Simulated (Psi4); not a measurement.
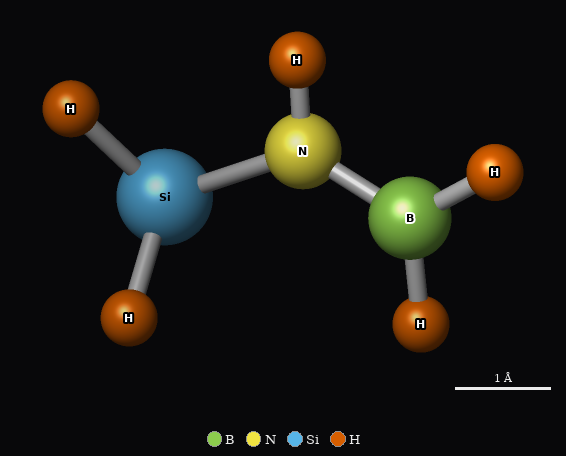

**Figure 1.** The input geometry (ball-and-stick view, seen at a tilt).

**Molecular dynamics of BSiNH$_{5}$ (charge −1) (part 1 of 2)**

System: BSiNH$_{5}$, charge −1, SMILES BN[SiH2-].
Method: SVWN-RPA/6-31G*, RKS (Psi4 1.11).

The geometry comes from this level: GFN2-xTB (4 decimals).

## Input (run_ase.py)
```python
import numpy as np
from ase.calculators.psi4 import Psi4
from ase.io import read
from ase import units
from ase.md.velocitydistribution import MaxwellBoltzmannDistribution, Stationary
from ase.md.verlet import VelocityVerlet

mol = read('bh5nsi.sdf')
calc = Psi4(atoms=mol, method='svwn', basis='6-31G*', memory='1600MB', num_threads=1, charge=-1, multiplicity=1, label='calc')
mol.calc = calc

MaxwellBoltzmannDistribution(mol, temperature_K=1000.0, rng=np.random.default_rng(740))
Stationary(mol)
dyn = VelocityVerlet(mol, 0.5 * units.fs)
def show():
    ep, ek = mol.get_potential_energy(), mol.get_kinetic_energy()
    print(f'step {dyn.nsteps:3d}  Epot {ep:14.6f}  Ekin {ek:9.6f}  Etot {ep + ek:14.6f} eV  T {mol.get_temperature():7.1f} K')
dyn.attach(show)
dyn.run(15)
```

## File bh5nsi.sdf
```

     RDKit          3D

  8  7  0  0  0  0  0  0  0  0999 V2000
   -0.5129    1.0342   -0.7137 B   0  0  0  0  0  0  0  0  0  0  0  0
   -0.2514    0.2239    0.3475 N   0  0  0  0  0  0  0  0  0  0  0  0
    0.1291   -1.5397    0.3852 Si  0  0  0  0  0  3  0  0  0  0  0  0
   -0.5077    0.5899   -1.8155 H   0  0  0  0  0  0  0  0  0  0  0  0
   -0.7613    2.2026   -0.5646 H   0  0  0  0  0  0  0  0  0  0  0  0
   -0.2880    0.6257    1.2743 H   0  0  0  0  0  0  0  0  0  0  0  0
    1.2644   -1.6039   -0.5861 H   0  0  0  0  0  0  0  0  0  0  0  0
    0.9279   -1.5327    1.6729 H   0  0  0  0  0  0  0  0  0  0  0  0
  2  1  2  0
  3  2  1  0
  4  1  1  0
  5  1  1  0
  6  2  1  0
  7  3  1  0
  8  3  1  0
M  CHG  3   1  -1   2   1   3  -1
M  END
$$$$
```

Command:
```bash
python run_ase.py
```

## Output
```
gradient() will perform analytic gradient computation.

   => Loading Basis Set <=

    Name: 6-31G*
    Role: ORBITAL
    Keyword: BASIS

         ---------------------------------------------------------
                                   SCF
                              RKS Reference
                        1 Threads,   1525 MiB Core
         ---------------------------------------------------------

  ==> Geometry <==

    Molecular point group: c1
    Full point group: C1

    Geometry (in Angstrom), charge = -1, multiplicity = 1:

       Center              X                  Y                   Z               Mass
    ------------   -----------------  -----------------  -----------------  -----------------
         B           -0.411327971129     1.483881849090    -0.851297978128    11.009305360000
         N           -0.211155122657     0.750592078424     0.301446777490    14.003074004430
         SI           0.219598741269    -1.052776194444     0.207467782243    27.976926534650
         H           -0.470099178506     1.002099617599    -1.999215077542     1.007825032230
         H           -0.658150003485     2.669721838621    -0.551691818092     1.007825032230
         H           -0.286383595120     1.199577783296     1.154983836562     1.007825032230
         H            1.503915583341    -1.244691658580    -0.771344019880     1.007825032230
         H            1.241859159663    -1.040606472166     1.519046384642     1.007825032230

  Running in c1 symmetry.

  Rotational constants: A =      1.10672  B =      0.18742  C =      0.16751 [cm^-1]
  Rotational constants: A =  33178.74951  B =   5618.70815  C =   5021.71501 [MHz]
  Nuclear repulsion =   89.378343592516885

  Charge       = -1
  Multiplicity = 1
  Electrons    = 32
  Nalpha       = 16
  Nbeta        = 16

  ==> Algorithm <==

  SCF Algorithm Type is DF.
  DIIS enabled.
  MOM disabled.
  Fractional occupation disabled.
  Guess Type is SAD.
  Energy threshold   = 1.00e-08
  Density threshold  = 1.00e-08
  Integral threshold = 1.00e-12

  ==> Primary Basis <==

  Basis Set: 6-31G*
    Blend: 6-31G*
    Number of shells: 30
    Number of basis functions: 59
    Number of Cartesian functions: 59
    Spherical Harmonics?: false
    Max angular momentum: 2

  ==> DFT Potential <==

   => LibXC <=

    Version 7.1.2

   => Composite Functional: SVWN <=

    Slater exchange
    Vosko, Wilk & Nusair (VWN5_RPA)

    Deriv               =              1
    GGA                 =          FALSE
    Meta                =          FALSE

    Exchange Hybrid     =          FALSE
    MP2 Hybrid          =          FALSE

   => Exchange Functionals <=

    1.0000         XC_LDA_X

   => Correlation Functionals <=

    1.0000   XC_LDA_C_VWN_RPA

   => LibXC Density Thresholds  <==

    XC_LDA_C_VWN_RPA:  1.00E-15
    XC_LDA_X:  1.00E-15

   => Molecular Quadrature <=

    Radial Scheme          =       TREUTLER
    Pruning Scheme         =           NONE
    Nuclear Scheme         =       TREUTLER

    Blocking Scheme        =         OCTREE
    BS radius alpha        =              1
    Pruning alpha          =              1
    Radial Points          =             75
    Spherical Points       =            302
    Total Points           =         173330
    Total Blocks           =           1363
    Max Points             =            256
    Max Functions          =             59
    Weights Tolerance      =       1.00E-15

   => Loading Basis Set <=

    Name: (6-31G* AUX)
    Role: JKFIT
    Keyword: DF_BASIS_SCF

  ==> Integral Setup <==

  DFHelper Memory: AOs need 0.013 GiB; user supplied 1.052 GiB.
  SCF_SUBTYPE=INCORE selected. In-core MEM_DF algorithm will be used.
  Using in-core AOs.

  ==> MemDFJK: Density-Fitted J/K Matrices <==

    J tasked:                   Yes
    K tasked:                    No
    wK tasked:                   No
    Memory [MiB]:              1076
    Algorithm:                 Core
    Schwarz Cutoff:           1E-12
    Mask sparsity (%):       0.1724
    Fitting Condition:        1E-10

   => Auxiliary Basis Set <=

  Basis Set: (6-31G* AUX)
    Blend: CC-PVDZ-JKFIT
    Number of shells: 129
    Number of basis functions: 417
    Number of Cartesian functions: 417
    Spherical Harmonics?: false
    Max angular momentum: 3

  Cached 100.0% of DFT collocation blocks in 0.066 [GiB].

  Minimum eigenvalue in the overlap matrix is 9.1647019353E-03.
  Reciprocal condition number of the overlap matrix is 1.4059601654E-03.
    Using symmetric orthogonalization.

  ==> Pre-Iterations <==

  SCF Guess: Superposition of Atomic Densities via on-the-fly atomic UHF (no occupation information).

   -------------------------
    Irrep   Nso     Nmo
   -------------------------
     A         59      59
   -------------------------
    Total      59      59
   -------------------------

  ==> Iterations <==

                           Total Energy        Delta E     RMS |[F,P]|

   @DF-RKS iter SAD:  -370.13580161124116   -3.70136e+02   0.00000e+00
   @DF-RKS iter   1:  -370.32722027960631   -1.91419e-01   1.56515e-02 DIIS/ADIIS
   @DF-RKS iter   2:  -368.67186231941810    1.65536e+00   3.01562e-02 DIIS/ADIIS
   @DF-RKS iter   3:  -370.74763123224039   -2.07577e+00   3.92439e-03 DIIS/ADIIS
   @DF-RKS iter   4:  -370.76647140786810   -1.88402e-02   3.10381e-03 DIIS/ADIIS
   @DF-RKS iter   5:  -370.78580645697218   -1.93350e-02   5.19139e-04 DIIS/ADIIS
   @DF-RKS iter   6:  -370.78667298297944   -8.66526e-04   1.44488e-04 DIIS/ADIIS
   @DF-RKS iter   7:  -370.78673316989210   -6.01869e-05   2.97282e-05 DIIS
   @DF-RKS iter   8:  -370.78673452293742   -1.35305e-06   1.14872e-05 DIIS
   @DF-RKS iter   9:  -370.78673487341143   -3.50474e-07   2.72392e-06 DIIS
   @DF-RKS iter  10:  -370.78673488658683   -1.31754e-08   7.31469e-07 DIIS
   @DF-RKS iter  11:  -370.78673488757329   -9.86461e-10   1.18093e-07 DIIS
   @DF-RKS iter  12:  -370.78673488761785   -4.45652e-11   3.01830e-08 DIIS
   @DF-RKS iter  13:  -370.78673488762144   -3.58114e-12   3.58754e-09 DIIS
  Energy and wave function converged.

  ==> Post-Iterations <==

   Electrons on quadrature grid:
      Ntotal   =   32.0000030794 ; deviation = 3.079e-06

    Orbital Energies [Eh]
    ---------------------

    Doubly Occupied:

       1A    -64.919376     2A    -13.697320     3A     -6.253501
       4A     -4.809861     5A     -3.252957     6A     -3.251384
       7A     -3.247669     8A     -0.602224     9A     -0.304848
      10A     -0.278422    11A     -0.193534    12A     -0.155309
      13A     -0.105941    14A     -0.098102    15A     -0.062741
      16A      0.034747

    Virtual:

      17A      0.132783    18A      0.165391    19A      0.203960
      20A      0.237747    21A      0.273705    22A      0.281302
      23A      0.344687    24A      0.348983    25A      0.384475
      26A      0.403141    27A      0.424075    28A      0.460472
      29A      0.568760    30A      0.584415    31A      0.624873
      32A      0.640684    33A      0.758795    34A      0.779186
      35A      0.831422    36A      0.892653    37A      0.932120
      38A      0.947168    39A      0.991506    40A      1.005707
      41A      1.058414    42A      1.103352    43A      1.159147
      44A      1.179458    45A      1.314293    46A      1.341808
      47A      1.377602    48A      1.420484    49A      1.692087
      50A      1.890613    51A      1.918982    52A      1.978070
      53A      2.285577    54A      2.348806    55A      2.570953
      56A      2.691054    57A      3.090574    58A      3.548637
      59A      3.905156

    Final Occupation by Irrep:
              A
    DOCC [    16 ]
    NA   [    16 ]
    NB   [    16 ]

  @DF-RKS Final Energy:  -370.78673488762144

   => Energetics <=

    Nuclear Repulsion Energy =             89.3783435925168845
    One-Electron Energy =                -695.6023548721668703
    Two-Electron Energy =                 267.9594588880783022
    DFT Exchange-Correlation Energy =     -32.5221824960497869
    Empirical Dispersion Energy =           0.0000000000000000
    VV10 Nonlocal Energy =                  0.0000000000000000
    Total Energy =                       -370.7867348876214351

Computation Completed

Properties will be evaluated at   0.000000,   0.000000,   0.000000 [a0]

Properties computed using the SCF density matrix

 Multipole Moments:

 ------------------------------------------------------------------------------------
     Multipole            Electronic (a.u.)      Nuclear  (a.u.)        Total (a.u.)
 ------------------------------------------------------------------------------------

 L = 1.  Multiply by 2.5417464519 to convert [e a0] to [Debye]
 Dipole X            :         -1.7839563            1.6455709           -0.1383853
 Dipole Y            :          0.1559389            0.9841470            1.1400860
 Dipole Z            :          0.1876168            0.2078053            0.3954221
 Magnitude           :                                                    1.2146214

 ------------------------------------------------------------------------------------

	total time  =          2 seconds =       0.03 minutes

         ------------------------------------------------------------
                                   SCF GRAD
         ------------------------------------------------------------

  ==> Geometry <==

    Molecular point group: c1
    Full point group: C1

    Geometry (in Angstrom), charge = -1, multiplicity = 1:

       Center              X                  Y                   Z               Mass
    ------------   -----------------  -----------------  -----------------  -----------------
         B           -0.411327971129     1.483881849090    -0.851297978128    11.009305360000
         N           -0.211155122657     0.750592078424     0.301446777490    14.003074004430
         SI           0.219598741269    -1.052776194444     0.207467782243    27.976926534650
         H           -0.470099178506     1.002099617599    -1.999215077542     1.007825032230
         H           -0.658150003485     2.669721838621    -0.551691818092     1.007825032230
         H           -0.286383595120     1.199577783296     1.154983836562     1.007825032230
         H            1.503915583341    -1.244691658580    -0.771344019880     1.007825032230
         H            1.241859159663    -1.040606472166     1.519046384642     1.007825032230

  Nuclear repulsion =   89.378343592516885

  ==> Basis Set <==

  Basis Set: 6-31G*
    Blend: 6-31G*
    Number of shells: 30
    Number of basis functions: 59
    Number of Cartesian functions: 59
    Spherical Harmonics?: false
    Max angular momentum: 2

  ==> DFJKGrad: Density-Fitted SCF Gradients <==

    Gradient:                    1
    J tasked:                  Yes
    K tasked:                   No
    wK tasked:                  No
    Integrals threads:           1
    Memory [MiB]:             1144
    Schwarz Cutoff:          1E-12
    Fitting Condition:       1E-10

   => Auxiliary Basis Set <=

  Basis Set: (6-31G* AUX)
    Blend: CC-PVDZ-JKFIT
    Number of shells: 129
    Number of basis functions: 417
    Number of Cartesian functions: 417
    Spherical Harmonics?: false
    Max angular momentum: 3

  ==> DFT Potential <==

   => LibXC <=

    Version 7.1.2

   => Composite Functional: SVWN <=

    Slater exchange
    Vosko, Wilk & Nusair (VWN5_RPA)

    Deriv               =              1
    GGA                 =          FALSE
    Meta                =          FALSE

    Exchange Hybrid     =          FALSE
    MP2 Hybrid          =          FALSE

   => Exchange Functionals <=

    1.0000         XC_LDA_X

   => Correlation Functionals <=

    1.0000   XC_LDA_C_VWN_RPA

   => LibXC Density Thresholds  <==

    XC_LDA_C_VWN_RPA:  1.00E-15
    XC_LDA_X:  1.00E-15

   => Molecular Quadrature <=

    Radial Scheme          =       TREUTLER
    Pruning Scheme         =           NONE
    Nuclear Scheme         =       TREUTLER

    Blocking Scheme        =         OCTREE
    BS radius alpha        =              1
    Pruning alpha          =              1
    Radial Points          =             75
    Spherical Points       =            302
    Total Points           =         173330
    Total Blocks           =           1363
    Max Points             =            256
    Max Functions          =             59
    Weights Tolerance      =       1.00E-15

  -Total Gradient:
     Atom            X                  Y                   Z
    ------   -----------------  -----------------  -----------------
       1        0.012254946023    -0.017887494943    -0.012577523254
       2       -0.017275863040     0.037698374889     0.069708698029
       3       -0.013106655390     0.018900363105    -0.019983979549
       4       -0.004427883015    -0.004796122231    -0.013263494795
       5       -0.000232243706     0.003051104749     0.015677804684
       6        0.000449535395    -0.022808143285    -0.046760536018
       7        0.009886773585    -0.013357494380    -0.007130647151
       8        0.012437681869    -0.000791567825     0.014316710667

	total time  =          0 seconds =       0.00 minutes
```

Timing: the Psi4 run behind this (8 atoms in its input) took 38 s (wall time) on one thread of Intel Xeon 6975P-C (Granite Rapids). The host was shared with other jobs.
